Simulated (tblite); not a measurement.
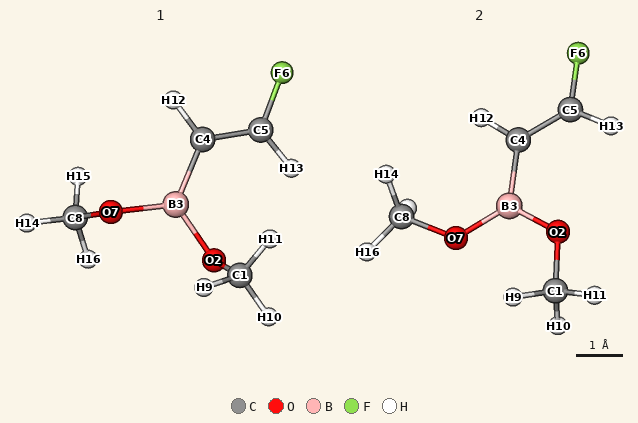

Two geometries of C₄H₈BFO₂, drawn at one scale. One is the start of a relaxation, the other its converged end. Style: ball-and-stick. Shown from a free direction.

Computed with tblite 0.8.0, GFN2-xTB geometry optimisation, gas phase. 

### Which of the two is the end point?

Structure 2 is the relaxed one. After 149 geometry steps the energy has fallen by 1.555 eV. The atom that moves furthest after the best rigid fit is H14 (1.41 Å). By element the largest moves are H 1.41 Å, O 1.12 Å, F 0.70 Å, C 0.50 Å, B 0.32 Å. Some distances before and after: O2–B3 1.490 → 1.353 Å, B3–O7 1.479 → 1.360 Å, C1–H9 1.118 → 1.092 Å, B3–C4 1.555 → 1.574 Å. Among the angles between lasting bonds that change: B3–O7–C8 108.8° → 124.6°, C1–O2–B3 108.2° → 122.2°, F6–C5–H13 118.8° → 112.0°. Groups turn about O7–C8 by about 120°, C1–O2 by about 105°, B3–O7 by about 90°.

The GFN2-xTB geometry optimisation behind this (16 atoms in its input) took 0.88 s on one thread of Arm Neoverse V1, with a peak memory of 0.18 GiB. The host was shared with other jobs.
